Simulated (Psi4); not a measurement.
# C2F3N: single-point calculation

System: C2F3N, SMILES N#CC(F)(F)F.
Method: HF/def2-TZVP, RHF (Psi4 1.11).

The geometry comes from this level: PBE0-D4/def2-TZVP.

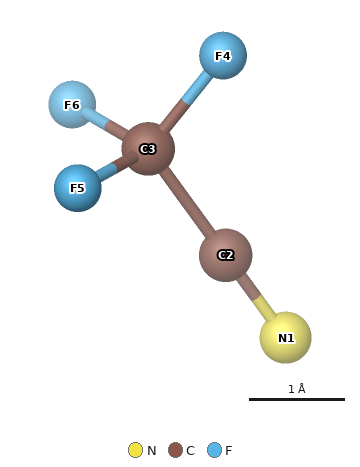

Figure 1. The input geometry (ball-and-stick view, seen at an oblique angle; atoms are numbered from 1 in the order of the input).

## Input (calc.py)
```python
import psi4

psi4.set_memory('1600 MB')
psi4.set_num_threads(1)
psi4.core.set_output_file('run.log', False)

m = psi4.geometry("""
0 1
N      1.022100    -1.705100     0.893500
C      0.486200    -0.810600     0.417800
C     -0.206400     0.345600    -0.197200
F     -1.316000    -0.055800    -0.802300
F      0.581500     0.927000    -1.091500
F     -0.525200     1.234800     0.733600
symmetry c1
""")

psi4.set_options({
    'basis': 'def2-TZVP',
    'scf_type': 'df',
    'level_shift': 0.5,
})

E, wfn = psi4.energy('scf', molecule=m, return_wfn=True)
print(f'scf energy: {E:.10f} Eh')
```

Launched with:
```bash
python calc.py
```

## Output
```
=> Loading Basis Set <=

    Name: DEF2-TZVP
    Role: ORBITAL
    Keyword: BASIS

         ---------------------------------------------------------
                                   SCF
                              RHF Reference
                        1 Threads,   1525 MiB Core
         ---------------------------------------------------------

  ==> Geometry <==

    Molecular point group: c1
    Full point group: C1

    Geometry (in Angstrom), charge = 0, multiplicity = 1:

       Center              X                  Y                   Z               Mass
    ------------   -----------------  -----------------  -----------------  -----------------
         N            1.088018522882    -1.816196697622     0.965953948360    14.003074004430
         C            0.552118522882    -0.921696697622     0.490253948360    12.000000000000
         C           -0.140481477118     0.234503302378    -0.124746051640    12.000000000000
         F           -1.250081477118    -0.166896697622    -0.729846051640    18.998403162730
         F            0.647418522882     0.815903302378    -1.019046051640    18.998403162730
         F           -0.459281477118     1.123703302378     0.806053948360    18.998403162730

  Running in c1 symmetry.

  Rotational constants: A =      0.19081  B =      0.09887  C =      0.09887 [cm^-1]
  Rotational constants: A =   5720.44520  B =   2964.19678  C =   2964.08746 [MHz]
  Nuclear repulsion =  232.270648827243065

  Charge       = 0
  Multiplicity = 1
  Electrons    = 46
  Nalpha       = 23
  Nbeta        = 23

  ==> Algorithm <==

  SCF Algorithm Type is DF.
  DIIS enabled.
  MOM disabled.
  Fractional occupation disabled.
  Guess Type is SAD.
  Energy threshold   = 1.00e-06
  Density threshold  = 1.00e-06
  Integral threshold = 1.00e-12

  ==> Primary Basis <==

  Basis Set: DEF2-TZVP
    Blend: DEF2-TZVP
    Number of shells: 66
    Number of basis functions: 186
    Number of Cartesian functions: 216
    Spherical Harmonics?: true
    Max angular momentum: 3

   => Loading Basis Set <=

    Name: (DEF2-TZVP AUX)
    Role: JKFIT
    Keyword: DF_BASIS_SCF

  ==> Integral Setup <==

  DFHelper Memory: AOs need 0.123 GiB; user supplied 1.118 GiB.
  SCF_SUBTYPE=INCORE selected. In-core MEM_DF algorithm will be used.
  Using in-core AOs.

  ==> MemDFJK: Density-Fitted J/K Matrices <==

    J tasked:                   Yes
    K tasked:                   Yes
    wK tasked:                   No
    Memory [MiB]:              1144
    Algorithm:                 Core
    Schwarz Cutoff:           1E-12
    Mask sparsity (%):       3.5149
    Fitting Condition:        1E-10

   => Auxiliary Basis Set <=

  Basis Set: (DEF2-TZVP AUX)
    Blend: DEF2-UNIVERSAL-JKFIT
    Number of shells: 150
    Number of basis functions: 458
    Number of Cartesian functions: 550
    Spherical Harmonics?: true
    Max angular momentum: 4

  Minimum eigenvalue in the overlap matrix is 1.7553224984E-04.
  Reciprocal condition number of the overlap matrix is 2.6090835788E-05.
    Using symmetric orthogonalization.

  ==> Pre-Iterations <==

  SCF Guess: Superposition of Atomic Densities via on-the-fly atomic UHF (no occupation information).

   -------------------------
    Irrep   Nso     Nmo
   -------------------------
     A        186     186
   -------------------------
    Total     186     186
   -------------------------

  ==> Iterations <==

                           Total Energy        Delta E     RMS |[F,P]|

   @DF-RHF iter SAD:  -427.66119002094342   -4.27661e+02   0.00000e+00
   @DF-RHF iter   1:  -428.50520558941184   -8.44016e-01   3.41442e-03 DIIS/ADIIS
   @DF-RHF iter   2:  -428.57020749941273   -6.50019e-02   2.71725e-03 DIIS/ADIIS
   @DF-RHF iter   3:  -428.66000107642060   -8.97936e-02   3.52685e-04 DIIS/ADIIS
   @DF-RHF iter   4:  -428.66213253871933   -2.13146e-03   1.53515e-04 DIIS/ADIIS
   @DF-RHF iter   5:  -428.66255134328276   -4.18805e-04   3.21843e-05 DIIS
   @DF-RHF iter   6:  -428.66257605162059   -2.47083e-05   1.08616e-05 DIIS
   @DF-RHF iter   7:  -428.66257922192733   -3.17031e-06   1.88331e-06 DIIS
   @DF-RHF iter   8:  -428.66257934118534   -1.19258e-07   4.57189e-07 DIIS
  Energy and wave function converged.

  ==> Post-Iterations <==

    Orbital Energies [Eh]
    ---------------------

    Doubly Occupied:

       1A    -26.384625     2A    -26.384614     3A    -26.384584
       4A    -15.635508     5A    -11.583760     6A    -11.323737
       7A     -1.785360     8A     -1.686047     9A     -1.686024
      10A     -1.277833    11A     -1.066174    12A     -0.922206
      13A     -0.877498    14A     -0.877491    15A     -0.757224
      16A     -0.757218    17A     -0.712134    18A     -0.712125
      19A     -0.694582    20A     -0.693244    21A     -0.609322
      22A     -0.531305    23A     -0.531304

    Virtual:

      24A      0.129797    25A      0.129801    26A      0.147118
      27A      0.238375    28A      0.309240    29A      0.309242
      30A      0.340135    31A      0.357384    32A      0.357388
      33A      0.369555    34A      0.436690    35A      0.440852
      36A      0.440878    37A      0.458082    38A      0.578030
      39A      0.607244    40A      0.607256    41A      0.632508
      42A      0.632517    43A      0.680348    44A      0.731389
      45A      0.731420    46A      0.757044    47A      0.829144
      48A      0.838675    49A      0.838686    50A      0.902960
      51A      0.902978    52A      0.930792    53A      1.030874
      54A      1.030898    55A      1.057559    56A      1.126316
      57A      1.137830    58A      1.137844    59A      1.212833
      60A      1.212845    61A      1.275918    62A      1.395883
      63A      1.459532    64A      1.459542    65A      1.472402
      66A      1.521324    67A      1.521328    68A      1.661621
      69A      1.661624    70A      1.800281    71A      1.865484
      72A      1.865500    73A      2.034837    74A      2.118064
      75A      2.118097    76A      2.126493    77A      2.229274
      78A      2.229296    79A      2.253838    80A      2.387088
      81A      2.474990    82A      2.496779    83A      2.496809
      84A      2.531250    85A      2.531274    86A      2.597881
      87A      2.632870    88A      2.632933    89A      2.763013
      90A      2.848487    91A      2.875211    92A      2.875230
      93A      2.886495    94A      2.909961    95A      2.968668
      96A      2.968677    97A      3.106919    98A      3.106953
      99A      3.206477   100A      3.206487   101A      3.243195
     102A      3.256971   103A      3.256992   104A      3.332665
     105A      3.386282   106A      3.386290   107A      3.490038
     108A      3.504802   109A      3.504827   110A      3.550427
     111A      3.634776   112A      3.634800   113A      3.676649
     114A      3.744505   115A      3.744551   116A      3.894428
     117A      4.132912   118A      4.132936   119A      4.141357
     120A      4.289510   121A      4.299412   122A      4.299537
     123A      4.305321   124A      4.306000   125A      4.319966
     126A      4.319993   127A      4.372684   128A      4.409121
     129A      4.409155   130A      4.581447   131A      4.922775
     132A      4.922786   133A      4.976951   134A      5.030178
     135A      5.030184   136A      5.466398   137A      5.501440
     138A      5.501459   139A      5.756416   140A      5.756448
     141A      6.006395   142A      6.083074   143A      6.083098
     144A      6.469686   145A      7.270473   146A      7.315524
     147A      7.317762   148A      7.317775   149A      7.323532
     150A      7.323541   151A      7.335592   152A      7.335609
     153A      7.368836   154A      7.448537   155A      7.476602
     156A      7.476612   157A      7.556805   158A      7.556843
     159A      7.640424   160A      7.886525   161A      7.886582
     162A      7.900019   163A      8.053682   164A      8.108299
     165A      8.108343   166A      8.850377   167A      8.850387
     168A      8.873017   169A      9.023684   170A      9.023705
     171A      9.110840   172A      9.262128   173A      9.340171
     174A      9.340204   175A      9.441114   176A      9.520509
     177A      9.546125   178A      9.546157   179A      9.662169
     180A      9.662252   181A     23.979607   182A     24.415828
     183A     33.352439   184A     58.916675   185A     58.916702
     186A     58.972179

    Final Occupation by Irrep:
              A
    DOCC [    23 ]
    NA   [    23 ]
    NB   [    23 ]

  @DF-RHF Final Energy:  -428.66257934118534

   => Energetics <=

    Nuclear Repulsion Energy =            232.2706488272430647
    One-Electron Energy =               -1054.1185110030762644
    Two-Electron Energy =                 393.1852828346478077
    Total Energy =                       -428.6625793411853351

Computation Completed

Properties will be evaluated at   0.000000,   0.000000,   0.000000 [a0]

Properties computed using the SCF density matrix

 Multipole Moments:

 ------------------------------------------------------------------------------------
     Multipole            Electronic (a.u.)      Nuclear  (a.u.)        Total (a.u.)
 ------------------------------------------------------------------------------------

 L = 1.  Multiply by 2.5417464519 to convert [e a0] to [Debye]
 Dipole X            :         -1.2518069            0.9986296           -0.2531772
 Dipole Y            :          2.0895421           -1.6670183            0.4225238
 Dipole Z            :         -1.1114652            0.8866248           -0.2248404
 Magnitude           :                                                    0.5414594

 ------------------------------------------------------------------------------------

	total time  =          2 seconds =       0.03 minutes
```

## Standard output
```
scf energy: -428.6625793412 Eh
```

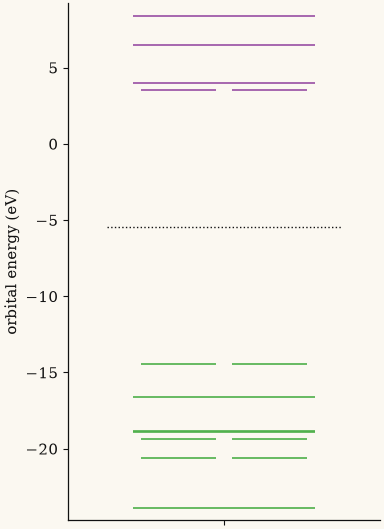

Figure 2. Orbital energies near the frontier; the dotted line parts filled from empty levels, and levels within 0.02 eV of each other stand side by side. Highest filled −14.46 eV, lowest empty 3.53 eV, 17.99 eV apart.

## Key numbers

- outcome: converged
- total energy: −428.662579 hartree
- basis functions: 186
- HOMO: −14.46 eV
- LUMO: 3.53 eV
- dipole moment: 1.38 D
- hardware: 1 thread of Intel Xeon (Granite Rapids), 128 GiB of memory available, shared host
- wall time: 2.3 s
- peak memory: 0.33 GiB
